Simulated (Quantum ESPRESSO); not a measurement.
## Near-edge structure at the Y L₃ edge of YAu (Pm-3m)

Aim: the near-edge shape at the Y L₃ edge of YAu (Pm-3m), and what the core hole does to it.

Calculated with Quantum ESPRESSO 7.5; X-ray absorption near-edge structure, plane-wave PAW LDA, one-electron final states by a Lanczos continued fraction, without spin-orbit coupling.

## 1. The starting structure

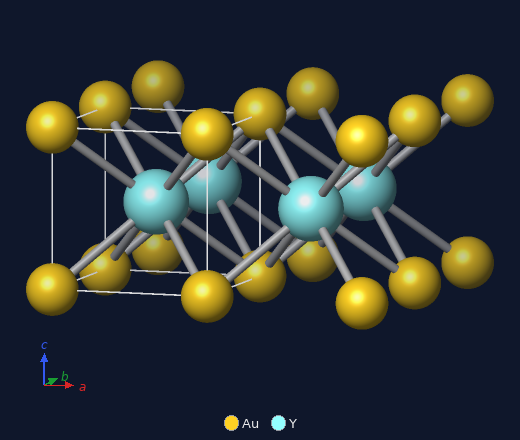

Start, viewed slightly off an axis; gold yellow, yttrium light teal. 2×2×1 cells are drawn. Some periodic images of atoms are drawn too.

Structure file:

```cif
data_structure
_symmetry_space_group_name_H-M 'P 1'
_symmetry_Int_Tables_number 1
_cell_length_a 3.5590
_cell_length_b 3.5590
_cell_length_c 3.5590
_cell_angle_alpha 90.000
_cell_angle_beta 90.000
_cell_angle_gamma 90.000
_cell_volume 45.08
loop_
_atom_site_label
_atom_site_type_symbol
_atom_site_fract_x
_atom_site_fract_y
_atom_site_fract_z
_atom_site_occupancy
Au1 Au 0.00000 0.00000 0.00000 1
Y2 Y 0.50000 0.50000 0.50000 1
```

## 2. The field without a hole

A plain self-consistent run shows whether there is a gap, which decides the set-up of the core-hole run.

File scf.in:

```
&control
   calculation='scf', prefix='x', pseudo_dir='../pp', outdir='tmp', tprnfor=.true.
/
&system
   ibrav=0, nat=2, ntyp=2, nbnd=15
   ecutwfc=41, ecutrho=420
   occupations='smearing', smearing='mv', degauss=0.015
/
&electrons
   conv_thr=2.0e-08, electron_maxstep=120
   mixing_beta=0.5
/
ATOMIC_SPECIES
Au 1.0 Au.lda-n-kjpaw.UPF
Y3 1.0 Y.lda-spn-kjpaw.UPF
CELL_PARAMETERS angstrom
  3.55900000 0.00000000 0.00000000
  0.00000000 3.55900000 0.00000000
  0.00000000 0.00000000 3.55900000
ATOMIC_POSITIONS crystal
Au   0.00000000 0.00000000 0.00000000
Y3   0.50000000 0.50000000 0.50000000
K_POINTS automatic
8 8 8 0 0 0
```

File Au.lda-n-kjpaw.ld1.in:

```
&input
   title='Au', zed=79., rel=1, iswitch=3, dft='PZ',
   config='[Xe] 4f14 6s1 6p0 5d10'
/
&inputp
   file_pseudopw='Au.lda-n-kjpaw.UPF', author='',
   lpaw=.true.,
   pseudotype=3,
   lloc=-1,
   rcloc=2.4,
   which_augfun='PSQ',
   rmatch_augfun_nc=.true.,
   nlcc=.true.,
   new_core_ps=.true.,
   rcore=1.6,
   tm=.true.,
   lgipaw_reconstruction=.true., use_paw_as_gipaw=.true.
/
6
6S  1  0  1.00  0.00  2.00  2.20  0.0
6S  1  0  0.00  4.40  2.00  2.20  0.0
6P  2  1  0.00  0.00  2.30  2.50  0.0
6P  2  1  0.00  6.40  2.30  2.50  0.0
5D  3  2 10.00  0.00  1.00  2.20  0.0
5D  3  2  0.00  0.80  1.00  2.20  0.0
```

File Y.lda-spn-kjpaw.ld1.in:

```
&input
   title='Y', zed=39., rel=1, iswitch=3, dft='PZ',
   config='[Kr] 5s2 5p0 4d1'
/
&inputp
   file_pseudopw='Y.lda-spn-kjpaw.UPF', author='',
   lpaw=.true.,
   pseudotype=3,
   lloc=-1,
   rcloc=1.6,
   which_augfun='PSQ',
   rmatch_augfun_nc=.true.,
   nlcc=.true.,
   new_core_ps=.true.,
   rcore=1.2,
   tm=.true.,
   lgipaw_reconstruction=.true., use_paw_as_gipaw=.true.
/
6
4S  1  0  2.00  0.00  1.20  1.40  0.0
5S  2  0  2.00  0.00  1.20  1.40  0.0
4P  2  1  6.00  0.00  1.30  1.60  0.0
5P  3  1  0.00  0.00  1.30  1.60  0.0
4D  3  2  1.00  0.00  1.20  1.80  0.0
4D  3  2  0.00  0.50  1.20  1.80  0.0
```

Started as:

```sh
$ OMP_NUM_THREADS=1 mpirun --oversubscribe --bind-to none -np 4 pw.x -nk 4 -in scf.in > scf.out
```

What it wrote:

```text
     [... banner and references ...]
using ibrav=0 with symmetry is DISCOURAGED, use correct ibrav instead

     G-vector sticks info
     --------------------

     Using Slab Decomposition

     bravais-lattice index     =            0
     lattice parameter (alat)  =       6.7255  a.u.
     unit-cell volume          =     304.2150 (a.u.)^3
     number of atoms/cell      =            2
     number of atomic types    =            2
     number of electrons       =        22.00
     number of Kohn-Sham states=           15
     kinetic-energy cutoff     =      41.0000  Ry
     charge density cutoff     =     420.0000  Ry
     scf convergence threshold =      2.0E-08
     mixing beta               =       0.5000
     number of iterations used =            8  plain     mixing
     Exchange-correlation= SLA  PZ   NOGX NOGC
                           (   1   1   0   0   0   0   0)

     celldm(1)=   6.725535  celldm(2)=   0.000000  celldm(3)=   0.000000
     celldm(4)=   0.000000  celldm(5)=   0.000000  celldm(6)=   0.000000

     crystal axes: (cart. coord. in units of alat)
               a(1) = (   1.000000   0.000000   0.000000 )
               a(2) = (   0.000000   1.000000   0.000000 )
               a(3) = (   0.000000   0.000000   1.000000 )

     reciprocal axes: (cart. coord. in units 2 pi/alat)
               b(1) = (  1.000000  0.000000  0.000000 )
               b(2) = (  0.000000  1.000000  0.000000 )
               b(3) = (  0.000000  0.000000  1.000000 )

     PseudoPot. #1 for Au:     Pseudo is Projector augmented-wave + core cor, Zval = 11.0

     ../pp/Y.lda-spn-kjpaw.UPF
     Pseudo is Projector augmented-wave + core cor, Zval = 11.0
     Shape of augmentation charge: PSQ
     Using radial grid of 1223 points,  6 beta functions with:
                l(1) =   0
                l(2) =   0
                l(3) =   1
                l(4) =   1
                l(5) =   2
                l(6) =   2
     Q(r) pseudized with 0 coefficients

     atomic species   valence    mass     pseudopotential
     Au               11.00     1.00000     Au( 1.00)
     Y3               11.00     1.00000     Y ( 1.00)

     48 Sym. Ops., with inversion, found

   Cartesian axes

     site n.     atom                  positions (alat units)
         1        Au     tau(   1) = (   0.0000000   0.0000000   0.0000000  )
         2        Y3     tau(   2) = (   0.5000000   0.5000000   0.5000000  )

     number of k points=    35  Marzari-Vanderbilt smearing, width (Ry)=  0.0150
                       cart. coord. in units 2pi/alat
        k(    1) = (   0.0000000   0.0000000   0.0000000), wk =   0.0039062
        k(    2) = (   0.0000000   0.0000000   0.1250000), wk =   0.0234375
        k(    3) = (   0.0000000   0.0000000   0.2500000), wk =   0.0234375
        k(    4) = (   0.0000000   0.0000000   0.3750000), wk =   0.0234375
        k(    5) = (   0.0000000   0.0000000  -0.5000000), wk =   0.0117188
[...]
k(   33) = (   0.3750000   0.3750000  -0.5000000), wk =   0.0468750
        k(   34) = (   0.3750000  -0.5000000  -0.5000000), wk =   0.0234375
        k(   35) = (  -0.5000000  -0.5000000  -0.5000000), wk =   0.0039062

     Dense  grid:    44059 G-vectors     FFT dimensions: (  45,  45,  45)

     Smooth grid:    10827 G-vectors     FFT dimensions: (  27,  27,  27)

     Initial potential from superposition of free atoms

     starting charge      21.9965, renormalised to      22.0000
     Starting wfcs are   22 randomized atomic wfcs
     Checking if some PAW data can be deallocated...

     per-process dynamical memory:    63.7 Mb

     Self-consistent Calculation

     iteration #  1     ecut=    41.00 Ry     beta= 0.50
     Davidson diagonalization with overlap
     ethr =  1.00E-02,  avg # of iterations =  2.0

     Threshold (ethr) on eigenvalues was too large:
     Diagonalizing with lowered threshold

[...]
total energy              =   -1029.30292608 Ry
     estimated scf accuracy    <       0.00000007 Ry

     iteration # 15     ecut=    41.00 Ry     beta= 0.50
     Davidson diagonalization with overlap
     ethr =  3.36E-10,  avg # of iterations =  4.3

     total energy              =   -1029.30292612 Ry
     estimated scf accuracy    <       0.00000002 Ry

     iteration # 16     ecut=    41.00 Ry     beta= 0.50
     Davidson diagonalization with overlap
     ethr =  1.09E-10,  avg # of iterations =  1.0

     End of self-consistent calculation

          k = 0.0000 0.0000 0.0000 (  1357 PWs)   bands (ev):

   -29.6710  -9.5641  -9.5641  -9.5641   5.5817   7.5046   7.5046   8.7343
     8.7343   8.7343  14.0768  14.0768  17.6715  17.6715  17.6715

          k = 0.0000 0.0000 0.1250 (  1349 PWs)   bands (ev):

   -29.6671  -9.6207  -9.5606  -9.5606   5.8381   7.5639   7.6379   8.7090
     8.7090   8.7577  13.9504  14.0553  16.6599  16.6599  17.5947

          k = 0.0000 0.0000 0.2500 (  1334 PWs)   bands (ev):

   -29.6577  -9.7544  -9.5523  -9.5523   6.5409   7.7158   8.0048   8.6507
     8.6507   8.8154  13.4061  13.6375  15.5400  15.5400  17.4107

          k = 0.0000 0.0000 0.3750 (  1354 PWs)   bands (ev):

   -29.6484  -9.8842  -9.5439  -9.5439   7.3716   7.8824   8.5964   8.5964
     8.6776   8.8747  11.7811  13.3116  14.8107  14.8107  17.2285

          k = 0.0000 0.0000-0.5000 (  1342 PWs)   bands (ev):

   -29.6445  -9.9369  -9.5404  -9.5404   7.6979   7.9567   8.5752   8.5752
     8.8998   9.8330  10.1977  13.1719  14.5588  14.5588  17.1535

          k = 0.0000 0.1250 0.1250 (  1341 PWs)   bands (ev):

[...]
k = 0.0000 0.1250-0.5000 (  1350 PWs)   bands (ev):

[...]
k = 0.0000 0.2500-0.5000 (  1360 PWs)   bands (ev):

[...]
k = 0.0000 0.3750-0.5000 (  1346 PWs)   bands (ev):

[...]
k = 0.0000-0.5000-0.5000 (  1356 PWs)   bands (ev):

[...]
k = 0.1250 0.1250-0.5000 (  1340 PWs)   bands (ev):

[...]
k = 0.1250 0.2500-0.5000 (  1348 PWs)   bands (ev):

[...]
k = 0.1250 0.3750-0.5000 (  1354 PWs)   bands (ev):

[...]
k = 0.1250-0.5000-0.5000 (  1340 PWs)   bands (ev):

[...]
k = 0.2500 0.2500 0.3750 (  1344 PWs)   bands (ev):

[...]
k = 0.2500 0.2500-0.5000 (  1356 PWs)   bands (ev):

[...]
k = 0.2500 0.3750 0.3750 (  1353 PWs)   bands (ev):

[...]
k = 0.2500 0.3750-0.5000 (  1362 PWs)   bands (ev):

[...]
k = 0.2500-0.5000-0.5000 (  1348 PWs)   bands (ev):

[...]
k = 0.3750 0.3750 0.3750 (  1361 PWs)   bands (ev):

[...]
k = 0.3750 0.3750-0.5000 (  1364 PWs)   bands (ev):

   -29.6034  -9.8468  -9.7950  -9.7933   7.9986   8.1618   8.1925   9.0211
     9.1933  10.4188  11.7559  12.1135  15.2055  17.0300  17.5910

          k = 0.3750-0.5000-0.5000 (  1352 PWs)   bands (ev):

   -29.5998  -9.8417  -9.8417  -9.7898   8.0731   8.1635   8.1635   9.0573
     9.4676  10.8763  11.6344  11.6344  14.3683  17.3488  18.6117

          k =-0.5000-0.5000-0.5000 (  1376 PWs)   bands (ev):

   -29.5963  -9.8376  -9.8376  -9.8376   8.1672   8.1672   8.1672   9.4719
     9.4719  11.4085  11.4085  11.4085  13.0766  18.6339  18.6339

     the Fermi energy is    13.3095 ev

!    total energy              =   -1029.30292612 Ry
     total all-electron energy =    -44766.348792 Ry
     estimated scf accuracy    <          8.2E-09 Ry
     smearing contrib. (-TS)   =      -0.00096237 Ry
     internal energy E=F+TS    =   -1029.30196375 Ry

     The total energy is F=E-TS. E is the sum of the following terms:
     one-electron contribution =      -3.50789940 Ry
     hartree contribution      =      20.04138233 Ry
     xc contribution           =     -49.46648988 Ry
     ewald contribution        =    -130.94786637 Ry
     one-center paw contrib.   =    -865.42109043 Ry

     convergence has been achieved in  16 iterations

     Forces acting on atoms (cartesian axes, Ry/au):

     atom    1 type  1   force =     0.00000000    0.00000000    0.00000000
     atom    2 type  2   force =     0.00000000    0.00000000    0.00000000

     Total force =     0.000000     Total SCF correction =     0.000000

     XML data file, charge density, pseudopotentials, collected wavefunctions

=------------------------------------------------------------------------------=
   JOB DONE.
=------------------------------------------------------------------------------=
```

Run time: 6.9 s. Hardware: 4 MPI ranks of Intel Xeon Platinum 8488C (Sapphire Rapids), shared host; peak memory 0.1 GiB; 27 s of CPU time.

Absorbing atoms carry a label of their own (element plus a letter or digit), as the spectrum program needs them as separate species.

The mesh shows no gap, so the system is treated as a metal and the core electron is put at the Fermi level (neutral cell).

## 3. Spectrum without a core hole, Y atom 2

Without a hole the spectrum is the empty density of states of the right symmetry on the absorber, weighted by matrix elements. It needs only the small cell and serves as the baseline.

The absorber has 8 Au at 3.08 Å and 6 Y at 3.56 Å (cube and octahedron, as in bcc, site symmetry m-3m).

File xspectra.in:

```
&input_xspectra
   calculation='xanes_dipole', edge='L3'
   prefix='x', outdir='tmp', xiabs=2, xe0=13.3095
   xonly_plot=.false., x_save_file='xanes.sav'
   xniter=3000, xcheck_conv=20, xerror=0.005
   xcoordcrys=.false., xepsilon(1)=1, xepsilon(2)=0, xepsilon(3)=0
/
&plot
   xnepoint=413, xemin=-10, xemax=45, terminator=.true., cut_occ_states=.true.
   xgamma=0.4
/
&pseudos
   filecore='../Y.wfc'
/
&cut_occ
   cut_desmooth=0.1, cut_stepl=0.05, cut_stepu=0.05, cut_ierror=1e-5
/
7 7 7 0 0 0
```

Started as:

```sh
$ OMP_NUM_THREADS=1 mpirun --oversubscribe --bind-to none -np 4 xspectra.x -nk 4 -in xspectra.in > xspectra.out
```

What it wrote:

```text
     [... banner and references ...]
Reading input_file

     calculation: xanes_dipole

     xepsilon  [cartesian coordinates]:   1.000000   0.000000   0.000000

     xonly_plot: FALSE
        => complete calculation: Lanczos + spectrum plot

     filecore (core-wavefunction file): ../Y.wfc

     main plot parameters:
        cut_occ_states: TRUE
        gamma_mode:  constant
        -> using xgamma [eV]:  0.40
        xemin [eV]: -10.00
        xemax [eV]:  45.00
        xnepoint:  413
        xe0 [eV]:  13.309500 (energy zero read in input file)

[...]
Results of STEP 1 successfully written in x_save_file
     x_save_file name:
     ->  xanes.sav
     x_save_file version:  2

     ... End STEP 1 ...

     ... Begin STEP 2 ...

     The spectrum is calculated using the following parameters:
        xe0 [eV]:   13.3095
        the occupied states are elimintate from the spectrum
        xemin [eV]: -10.00
        xemax [eV]:  45.00
        xnepoint:  413
        constant broadening parameter [eV]:    0.400
        Core level energy [eV]:  -2080.
         (from electron binding energy of neutral atoms in X-ray data booklet)

     Cross-section successfully written in xanes.dat

     ... End STEP 2 ...

                                END JOB XSpectra
```

It took 33 s on 4 MPI ranks; peak memory 0.1 GiB; 2.2 min of CPU time.

The core hole lives too briefly for so narrow a line (tabulated full width 1.5 eV). The run keeps xgamma small, and the tables are broadened afterwards: Lorentzian half width 0.75 eV up to 4 eV, rising linearly to 1.75 eV at 25 eV (not a setting of the program: the run's 0.4 eV curve was folded afterwards with a further Lorentzian).

The Y L₃ spectrum, Y atom 2, no core hole (energy from the energy zero of the input (xe0, at the border of filled and empty states); intensity scaled to a mean of 1 over the first 20 eV; folded afterwards to Lorentzian half width 0.75 eV up to 4 eV, rising linearly to 1.75 eV at 25 eV; the points at xe0, where the cut of filled states can leave a spike, are interpolated):

| E (eV) | intensity |
| --- | --- |
| -2.0 | 0.14 |
| -0.5 | 0.37 |
| 1.0 | 0.87 |
| 2.5 | 0.95 |
| 4.0 | 1.05 |
| 5.5 | 0.79 |
| 7.0 | 0.80 |
| 8.5 | 0.87 |
| 10.0 | 1.02 |
| 11.5 | 1.14 |
| 13.0 | 1.06 |
| 14.5 | 1.05 |
| 16.0 | 1.13 |
| 17.5 | 1.14 |
| 19.0 | 1.18 |
| 20.5 | 1.14 |
| 22.0 | 1.13 |
| 23.5 | 1.07 |
| 25.0 | 1.08 |
| 26.5 | 1.16 |
| 28.0 | 1.18 |
| 29.5 | 1.16 |
| 31.0 | 1.15 |

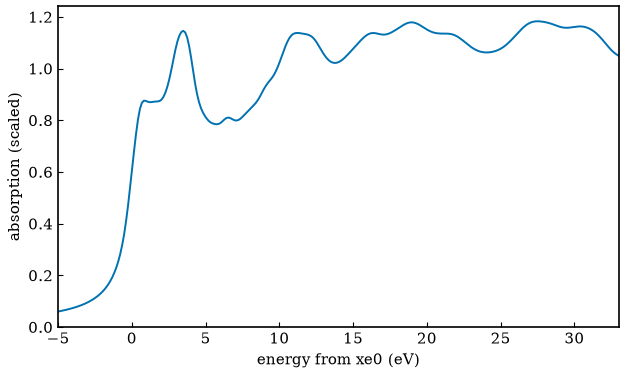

The Y L₃ edge, Y atom 2, no core hole: main maxima at 3.5, 19.0 and 27.5 eV.

Main maxima below 30 eV (height): 3.5 eV (1.15), 11.2 eV (1.14), 19.0 eV (1.18) and 27.5 eV (1.18). At an L edge the dipole rule selects empty d (and weakly s) states on the absorber, and this run shows no strong white line at the onset.

## 4. Reference energy of the supercell

The photon energy needs a difference of total energies, so the cell and mesh of the coming hole run are first run without a hole.

File scf.in:

```
&control
   calculation='scf', prefix='x', pseudo_dir='../pp', outdir='tmp', tprnfor=.true.
/
&system
   ibrav=0, nat=8, ntyp=2, nbnd=54
   ecutwfc=41, ecutrho=420
   occupations='smearing', smearing='mv', degauss=0.015
/
&electrons
   conv_thr=8.0e-08, electron_maxstep=120
   mixing_beta=0.5
/
ATOMIC_SPECIES
Au 1.0 Au.lda-n-kjpaw.UPF
Y 1.0 Y.lda-spn-kjpaw.UPF
CELL_PARAMETERS angstrom
  3.55900000 3.55900000 3.55900000
  -3.55900000 3.55900000 -3.55900000
  -3.55900000 -3.55900000 3.55900000
ATOMIC_POSITIONS crystal
Au   0.00000000 0.00000000 0.00000000
Au   0.00000000 0.50000000 0.50000000
Au   0.50000000 0.00000000 0.50000000
Au   0.50000000 0.50000000 0.00000000
Y    0.50000000 0.00000000 0.00000000
Y    0.50000000 0.50000000 0.50000000
Y    0.00000000 0.00000000 0.50000000
Y    0.00000000 0.50000000 0.00000000
K_POINTS automatic
5 5 5 0 0 0
```

Started as:

```sh
$ OMP_NUM_THREADS=1 mpirun --oversubscribe --bind-to none -np 4 pw.x -nk 4 -in scf.in > scf.out
```

What it wrote:

```text
     [... banner and references ...]
[banner, memory and clock lines left out]
Found identity + (  0.0000 -0.5000 -0.5000) symmetry
     This is a supercell, fractional translations are disabled
     using ibrav=0 with symmetry is DISCOURAGED, use correct ibrav instead

     G-vector sticks info

     bravais-lattice index     =            0
     lattice parameter (alat)  =      11.6490  a.u.
     unit-cell volume          =    1216.8598 (a.u.)^3
[...]
atom    1 type  1   force =     0.00000000   -0.00000000   -0.00000000
     atom    2 type  1   force =    -0.00000000    0.00000000    0.00000000
     atom    3 type  1   force =     0.00000000   -0.00000000   -0.00000000
[...]
atom    7 type  2   force =     0.00000000   -0.00000000   -0.00000000
     atom    8 type  2   force =    -0.00000000    0.00000000    0.00000000

     Total force =     0.000000     Total SCF correction =     0.000000

     XML data file, charge density, pseudopotentials, collected wavefunctions
[key lines of the parts left out:]
!    total energy              =   -4117.20887080 Ry
the Fermi energy is    13.1306 ev
convergence has been achieved in  15 iterations
```

The job ended after 36 s (4 MPI ranks; peak memory 0.28 GiB).

Reference energy: -2436308.777 eV with the cores included.

(Part 1 of 3 ends here.)

[Banner, clock and machine lines of the logs are left out without a mark of their own.]

[Logs are printed without paths, hosts, clocks, repeated set-up lines and the standing remarks that a program may print on its own settings, such as how far it seeks lower states.]

[Hosts, paths, dates, database ids (printed as entryN), source tags and the programs' standing remarks are cut or masked in the printed files.]

[Lists of maxima count a maximum above −3 eV only where it reaches 4 % of the highest in the window and stands out from its surroundings by 2 % of it (1.5 % where it reaches 55 %); shoulders and weaker maxima are passed over, and of the rest the first, up to two pre-edge ones and the few strongest are named.]
